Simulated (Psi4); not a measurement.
**S₃ (charge −1): energy and gradient calculation**

The run: energy and gradient calculation of S₃, charge −1, multiplicity 2. Method and program: B3LYP/6-31+G*, UKS (Psi4 1.11).

The geometry comes from this level: GFN2-xTB.

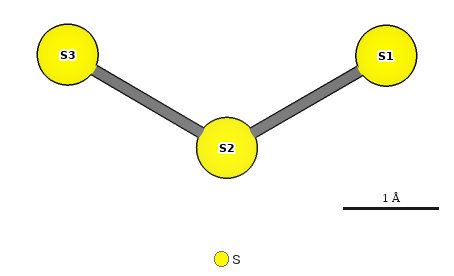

*The structure (ball-and-stick view, seen at a tilt; atoms are numbered from 1 in the order of the input).*

Bond lengths as drawn: S–S 1.98 Å.

### Input file (s3.dat)
```
memory 1.6 GB

molecule mol {
  -1 2
  S
  S 1 R2
  S 2 R3 1 A3

  R2 = 1.984827
  R3 = 1.983436
  A3 = 115.36685
  symmetry c1
  no_reorient
  no_com
}

set reference uks
set puream true
set e_convergence 1e-09
set d_convergence 1e-08
set scf_type pk
set dft_radial_points 99
set dft_spherical_points 590
set maxiter 200

E, wfn = gradient("b3lyp/6-31+G*", return_wfn=True)
oeprop(wfn, "WIBERG_LOWDIN_INDICES", "DIPOLE", "MAYER_INDICES")
print_variables()
```

Run on 1 thread of Intel Xeon (Sapphire Rapids), 16 GiB of memory available, shared host.

Command:
```bash
psi4 s3.dat s3.out -n 1
```

### Log
```
Psi4 1.11 release

gradient() will perform analytic gradient computation.

   => Loading Basis Set <=

    Name: 6-31+G*
    Role: ORBITAL
    Keyword: BASIS

         ---------------------------------------------------------
                                   SCF
                              UKS Reference
                        1 Threads,   1525 MiB Core
         ---------------------------------------------------------

  ==> Geometry <==

    Molecular point group: c1
    Full point group: Cs

    Geometry (in Angstrom), charge = -1, multiplicity = 2:

       Center              X                  Y                   Z               Mass
    ------------   -----------------  -----------------  -----------------  -----------------
         S           -0.597399891001     1.606460867554     0.000000000000    31.972071174400
         S           -0.597399891001    -0.378366132446     0.000000000000    31.972071174400
         S            1.194799782003    -1.228094735107     0.000000000000    31.972071174400

  Running in c1 symmetry.

  Rotational constants: A =      0.70295  B =      0.09376  C =      0.08273 [cm^-1]
  Rotational constants: A =  21073.86329  B =   2810.94176  C =   2480.12919 [MHz]
  Nuclear repulsion =  176.947940069478250

  Charge       = -1
  Multiplicity = 2
  Electrons    = 49
  Nalpha       = 25
  Nbeta        = 24

  ==> Algorithm <==

  SCF Algorithm Type is PK.
  DIIS enabled.
  MOM disabled.
  Fractional occupation disabled.
  Guess Type is SAD.
  Energy threshold   = 1.00e-09
  Density threshold  = 1.00e-08
  Integral threshold = 1.00e-12

  ==> Primary Basis <==

  Basis Set: 6-31+G*
    Blend: 6-31+G*
    Number of shells: 30
    Number of basis functions: 66
    Number of Cartesian functions: 69
    Spherical Harmonics?: true
    Max angular momentum: 2

  ==> DFT Potential <==

   => LibXC <=

    Version 7.1.2

   => Composite Functional: B3LYP <=

    B3LYP Hyb-GGA Exchange-Correlation Functional

    Deriv               =              1
    GGA                 =           TRUE
    Meta                =          FALSE

    Exchange Hybrid     =           TRUE
    MP2 Hybrid          =          FALSE

   => Exchange Functionals <=

    0.0800   Slater exchange
    0.7200         Becke 88

   => Exact (HF) Exchange <=

    0.2000               HF

   => Correlation Functionals <=

    0.1900   Vosko, Wilk & Nusair (VWN5_RPA)
    0.8100   Lee, Yang & Parr

   => LibXC Density Thresholds  <==

    XC_HYB_GGA_XC_B3LYP:  1.00E-15

   => Molecular Quadrature <=

    Radial Scheme          =       TREUTLER
    Pruning Scheme         =           NONE
    Nuclear Scheme         =       TREUTLER

    Blocking Scheme        =         OCTREE
    BS radius alpha        =              1
    Pruning alpha          =              1
    Radial Points          =             99
    Spherical Points       =            590
    Total Points           =         169437
    Total Blocks           =           1385
    Max Points             =            256
    Max Functions          =             64
    Weights Tolerance      =       1.00E-15

  ==> Integral Setup <==

  Using in-core PK algorithm.
   Calculation information:
      Number of atoms:                   3
      Number of AO shells:              30
      Number of primitives:             87
      Number of atomic orbitals:        69
      Number of basis functions:        66

      Integral cutoff                 1.00e-12
      Number of threads:                 1

  Performing in-core PK
  Using 4890732 doubles for integral storage.
  We computed 99881 shell quartets total.
  Whereas there are 108345 unique shell quartets.

  ==> DiskJK: Disk-Based J/K Matrices <==

    J tasked:                  Yes
    K tasked:                  Yes
    wK tasked:                  No
    Memory [MiB]:              874
    Schwarz Cutoff:          1E-12

  Cached 100.0% of DFT collocation blocks in 0.264 [GiB].

  Minimum eigenvalue in the overlap matrix is 1.0279497113E-03.
  Reciprocal condition number of the overlap matrix is 1.8022185047E-04.
    Using symmetric orthogonalization.

  ==> Pre-Iterations <==

  SCF Guess: Superposition of Atomic Densities via on-the-fly atomic UHF (no occupation information).

   -------------------------
    Irrep   Nso     Nmo
   -------------------------
     A         66      66
   -------------------------
    Total      66      66
   -------------------------

  ==> Iterations <==

                        Total Energy        Delta E     RMS |[F,P]|

   @UKS iter SAD: -1194.39250035352507   -1.19439e+03   0.00000e+00
   @UKS iter   1: -1194.51821668191792   -1.25716e-01   5.77034e-03 DIIS/ADIIS
   @UKS iter   2: -1194.49611591195708    2.21008e-02   6.61970e-03 DIIS/ADIIS
   @UKS iter   3: -1194.63429660620659   -1.38181e-01   9.59274e-04 DIIS/ADIIS
   @UKS iter   4: -1194.63639751734013   -2.10091e-03   4.30864e-04 DIIS/ADIIS
   @UKS iter   5: -1194.63692980121778   -5.32284e-04   7.57601e-05 DIIS
   @UKS iter   6: -1194.63694365574293   -1.38545e-05   2.41634e-05 DIIS
   @UKS iter   7: -1194.63694440727841   -7.51535e-07   1.92831e-05 DIIS
   @UKS iter   8: -1194.63694572796476   -1.32069e-06   2.07277e-06 DIIS
   @UKS iter   9: -1194.63694574433271   -1.63679e-08   4.32365e-07 DIIS
   @UKS iter  10: -1194.63694574516512   -8.32415e-10   7.79640e-08 DIIS
   @UKS iter  11: -1194.63694574520673   -4.16094e-11   2.16288e-08 DIIS
   @UKS iter  12: -1194.63694574520946   -2.72848e-12   4.57615e-09 DIIS
  Energy and wave function converged.

  ==> Post-Iterations <==

   Electrons on quadrature grid:
      Nalpha   =   24.9999995985 ; deviation = -4.015e-07
      Nbeta    =   23.9999996344 ; deviation = -3.656e-07
      Ntotal   =   48.9999992329 ; deviation = -7.671e-07

   @Spin Contamination Metric:   2.636336622E-03
   @S^2 Expected:                7.500000000E-01
   @S^2 Observed:                7.526363366E-01
   @S   Expected:                5.000000000E-01
   @S   Observed:                5.000000000E-01

    Orbital Energies [Eh]
    ---------------------

    Alpha Occupied:

       1A    -88.748417     2A    -88.666412     3A    -88.666321
       4A     -7.820958     5A     -7.743764     6A     -7.743636
       7A     -5.783935     8A     -5.780794     9A     -5.779322
      10A     -5.708571    11A     -5.708459    12A     -5.703663
      13A     -5.703543    14A     -5.698848    15A     -5.698730
      16A     -0.659960    17A     -0.524163    18A     -0.391138
      19A     -0.220849    20A     -0.195939    21A     -0.195107
      22A     -0.087051    23A     -0.065483    24A     -0.061838
      25A     -0.021363

    Alpha Virtual:

      26A      0.126690    27A      0.148375    28A      0.153364
      29A      0.188718    30A      0.188830    31A      0.197955
      32A      0.209219    33A      0.212159    34A      0.216740
      35A      0.220788    36A      0.225425    37A      0.249794
      38A      0.259831    39A      0.276562    40A      0.552118
      41A      0.584742    42A      0.626359    43A      0.650224
      44A      0.657480    45A      0.665584    46A      0.671798
      47A      0.675416    48A      0.679954    49A      0.699751
      50A      0.741383    51A      0.767181    52A      0.790863
      53A      0.825410    54A      0.827126    55A      0.945649
      56A      0.968116    57A      0.969638    58A      0.972061
      59A      0.995857    60A      1.011662    61A      1.028095
      62A      1.112826    63A      1.125260    64A      1.184333
      65A      1.431839    66A      1.479526

    Beta Occupied:

       1A    -88.745819     2A    -88.664656     3A    -88.664567
       4A     -7.818424     5A     -7.742058     6A     -7.741931
       7A     -5.782431     8A     -5.777896     9A     -5.772428
      10A     -5.707656    11A     -5.707546    12A     -5.697919
      13A     -5.697821    14A     -5.697806    15A     -5.697704
      16A     -0.649102    17A     -0.514461    18A     -0.372549
      19A     -0.213046    20A     -0.189723    21A     -0.164775
      22A     -0.059897    23A     -0.057636    24A     -0.055231

    Beta Virtual:

      25A      0.053124    26A      0.131074    27A      0.149992
      28A      0.154068    29A      0.190287    30A      0.191038
      31A      0.199078    32A      0.211429    33A      0.213510
      34A      0.217421    35A      0.224759    36A      0.227716
      37A      0.252126    38A      0.261129    39A      0.277848
      40A      0.554786    41A      0.587847    42A      0.631262
      43A      0.660313    44A      0.664400    45A      0.668684
      46A      0.677917    47A      0.685597    48A      0.694487
      49A      0.701815    50A      0.747327    51A      0.783801
      52A      0.795052    53A      0.837050    54A      0.846353
      55A      0.964187    56A      0.977154    57A      0.986336
      58A      0.989125    59A      1.008229    60A      1.021312
      61A      1.031833    62A      1.131197    63A      1.145163
      64A      1.188342    65A      1.443323    66A      1.484460

    Final Occupation by Irrep:
              A
    DOCC [    24 ]
    SOCC [     1 ]
    NA   [    25 ]
    NB   [    24 ]

  @UKS Final Energy: -1194.63694574520946

   => Energetics <=

    Nuclear Repulsion Energy =            176.9479400694782498
    One-Electron Energy =               -2012.3012323334628491
    Two-Electron Energy =                 703.0114895647394633
    DFT Exchange-Correlation Energy =     -62.2951430459640605
    Empirical Dispersion Energy =           0.0000000000000000
    VV10 Nonlocal Energy =                  0.0000000000000000
    Total Energy =                      -1194.6369457452094593

  UHF NO Occupations:
  HONO-2 :   23  A 1.9996347
  HONO-1 :   24  A 1.9995366
  HONO-0 :   25  A 1.0000000
  LUNO+0 :   26  A 0.0004634
  LUNO+1 :   27  A 0.0003653
  LUNO+2 :   28  A 0.0002507
  LUNO+3 :   29  A 0.0001012

Computation Completed

Properties will be evaluated at   0.000000,   0.000000,   0.000000 [a0]

Properties computed using the SCF density matrix

 Multipole Moments:

 ------------------------------------------------------------------------------------
     Multipole            Electronic (a.u.)      Nuclear  (a.u.)        Total (a.u.)
 ------------------------------------------------------------------------------------

 L = 1.  Multiply by 2.5417464519 to convert [e a0] to [Debye]
 Dipole X            :         -0.4520872           -0.0000000           -0.4520872
 Dipole Y            :         -0.2894420            0.0000000           -0.2894420
 Dipole Z            :         -0.0000000            0.0000000           -0.0000000
 Magnitude           :                                                    0.5368049

 ------------------------------------------------------------------------------------

	total time  =          7 seconds =       0.12 minutes

         ------------------------------------------------------------
                                   SCF GRAD
         ------------------------------------------------------------

  ==> Geometry <==

    Molecular point group: c1
    Full point group: Cs

    Geometry (in Angstrom), charge = -1, multiplicity = 2:

       Center              X                  Y                   Z               Mass
    ------------   -----------------  -----------------  -----------------  -----------------
         S           -0.597399891001     1.606460867554     0.000000000000    31.972071174400
         S           -0.597399891001    -0.378366132446     0.000000000000    31.972071174400
         S            1.194799782003    -1.228094735107     0.000000000000    31.972071174400

  Nuclear repulsion =  176.947940069478250

  ==> Basis Set <==

  Basis Set: 6-31+G*
    Blend: 6-31+G*
    Number of shells: 30
    Number of basis functions: 66
    Number of Cartesian functions: 69
    Spherical Harmonics?: true
    Max angular momentum: 2

  ==> DirectJKGrad: Integral-Direct SCF Gradients <==

    Gradient:                    1
    J tasked:                  Yes
    K tasked:                  Yes
    wK tasked:                  No
    Integrals threads:           1
    Schwarz Cutoff:          1E-12

  ==> DFT Potential <==

   => LibXC <=

    Version 7.1.2

   => Composite Functional: B3LYP <=

    B3LYP Hyb-GGA Exchange-Correlation Functional

    Deriv               =              1
    GGA                 =           TRUE
    Meta                =          FALSE

    Exchange Hybrid     =           TRUE
    MP2 Hybrid          =          FALSE

   => Exchange Functionals <=

    0.0800   Slater exchange
    0.7200         Becke 88

   => Exact (HF) Exchange <=

    0.2000               HF

   => Correlation Functionals <=

    0.1900   Vosko, Wilk & Nusair (VWN5_RPA)
    0.8100   Lee, Yang & Parr

   => LibXC Density Thresholds  <==

    XC_HYB_GGA_XC_B3LYP:  1.00E-15

   => Molecular Quadrature <=

    Radial Scheme          =       TREUTLER
    Pruning Scheme         =           NONE
    Nuclear Scheme         =       TREUTLER

    Blocking Scheme        =         OCTREE
    BS radius alpha        =              1
    Pruning alpha          =              1
    Radial Points          =             99
    Spherical Points       =            590
    Total Points           =         169437
    Total Blocks           =           1385
    Max Points             =            256
    Max Functions          =             64
    Weights Tolerance      =       1.00E-15

  -Total Gradient:
     Atom            X                  Y                   Z
    ------   -----------------  -----------------  -----------------
       1        0.001307612648    -0.022103356881    -0.000000000000
       2        0.018566196186     0.011234158935     0.000000000000
       3       -0.019872279855     0.010870176554    -0.000000000000

	total time  =          3 seconds =       0.05 minutes

Properties will be evaluated at   0.000000,   0.000000,   0.000000 [a0]
OEProp: No title given, name of density matrix used for the following properties is 'SCF alpha density'

 Multipole Moments:

 ------------------------------------------------------------------------------------
     Multipole            Electronic (a.u.)      Nuclear  (a.u.)        Total (a.u.)
 ------------------------------------------------------------------------------------

 L = 1.  Multiply by 2.5417464519 to convert [e a0] to [Debye]
 Dipole X            :         -0.4520872           -0.0000000           -0.4520872
 Dipole Y            :         -0.2894420            0.0000000           -0.2894420
 Dipole Z            :         -0.0000000            0.0000000           -0.0000000
 Magnitude           :                                                    0.5368049

 ------------------------------------------------------------------------------------

  Mayer Bond Indices:

  Total Bond Index:
  Irrep: 1 Size: 3 x 3

                 1                   2                   3

    1     0.00000000000000     1.06885977140602     0.23854038134751
    2     1.06885977140602     0.00000000000000     1.06994288772951
    3     0.23854038134751     1.06994288772951     0.00000000000000

  Alpha Contribution:
  Irrep: 1 Size: 3 x 3

                 1                   2                   3

    1     0.00000000000000     0.38252588414221     0.03501722148608
    2     0.38252588414221     0.00000000000000     0.38291776041152
    3     0.03501722148608     0.38291776041152     0.00000000000000

  Beta Contribution:
  Irrep: 1 Size: 3 x 3

                 1                   2                   3

    1     0.00000000000000     0.68633388726380     0.20352315986144
    2     0.68633388726380     0.00000000000000     0.68702512731800
    3     0.20352315986144     0.68702512731800     0.00000000000000

  Atomic Valences:

 #  #
 Irrep: 1
      1:    1.307400152753529
      2:    2.138802659135527
      3:    1.308483269077026

  Wiberg Bond Indices using Orthogonal Lowdin Orbitals:

  Total Bond Index:
  Irrep: 1 Size: 3 x 3

                 1                   2                   3

    1     0.00000000000000     1.76026222249617     0.46704517265304
    2     1.76026222249617     0.00000000000000     1.76210065148991
    3     0.46704517265304     1.76210065148991     0.00000000000000

  Alpha Contribution:
  Irrep: 1 Size: 3 x 3

                 1                   2                   3

    1     0.00000000000000     0.77510937576831     0.14212052319730
    2     0.77510937576831     0.00000000000000     0.77593888516854
    3     0.14212052319730     0.77593888516854     0.00000000000000

  Beta Contribution:
  Irrep: 1 Size: 3 x 3

                 1                   2                   3

    1     0.00000000000000     0.98515284672787     0.32492464945573
    2     0.98515284672787     0.00000000000000     0.98616176632137
    3     0.32492464945573     0.98616176632137     0.00000000000000

  Atomic Valences:

 #  #
 Irrep: 1
      1:    2.227307395149210
      2:    3.522362873986086
      3:    2.229145824142947

  Variable Map:
  ----------------------------------------------------------------------------
  "CURRENT ENERGY"              =>   -1194.636945745209
  "CURRENT REFERENCE ENERGY"    =>   -1194.636945745209
  "DD SOLVATION ENERGY"         =>       0.000000000000
  "DFT FUNCTIONAL TOTAL ENERGY" =>   -1194.636945745209
  "DFT TOTAL ENERGY"            =>   -1194.636945745209
  "DFT VV10 ENERGY"             =>       0.000000000000
  "DFT XC ENERGY"               =>     -62.295143045964
  "GRID ELECTRONS ALPHA"        =>      24.999999598457
  "GRID ELECTRONS BETA"         =>      23.999999634400
  "GRID ELECTRONS TOTAL"        =>      48.999999232857
  "NUCLEAR REPULSION ENERGY"    =>     176.947940069478
  "ONE-ELECTRON ENERGY"         =>   -2012.301232333463
  "PCM POLARIZATION ENERGY"     =>       0.000000000000
  "PE ENERGY"                   =>       0.000000000000
  "SCF ITERATION ENERGY"        =>   -1194.636945745209
  "SCF ITERATIONS"              =>      12.000000000000
  "SCF TOTAL ENERGY"            =>   -1194.636945745209
  "TWO-ELECTRON ENERGY"         =>     703.011489564739
  "XC GRID RADIAL POINTS"       =>      99.000000000000
  "XC GRID SPHERICAL POINTS"    =>     590.000000000000
  "XC GRID TOTAL POINTS"        =>  169437.000000000000

  Array Variable Map:
  ----------------------------------------------------------------------------
  "CURRENT DIPOLE"              =>      -0.452087209012 ... -0.000000000000 1 by 3
  "CURRENT GRADIENT"            =>       0.001307612648 ... -0.000000000000 3 by 3
  "DFT TOTAL GRADIENT"          =>       0.001307612648 ... -0.000000000000 3 by 3
  "DIPOLE"                      =>      -0.452087209012 ... -0.000000000000 1 by 3
  "SCF DIPOLE"                  =>      -0.452087209012 ... -0.000000000000 1 by 3
  "SCF TOTAL ENERGIES"          =>   -1194.392500353525 ... -1194.636945745209 1 by 13
  "SCF TOTAL GRADIENT"          =>       0.001307612648 ... -0.000000000000 3 by 3

    Psi4 run time: 0:00:10.16
```

### Summary

| quantity | value |
| --- | --- |
| outcome | converged |
| total energy | −1194.636946 hartree |
| basis functions | 66 |
| largest force | 1.165 eV/Å |
| ⟨S²⟩ | 0.753 |
| wall time | 11 s |
| peak memory | 0.52 GiB |
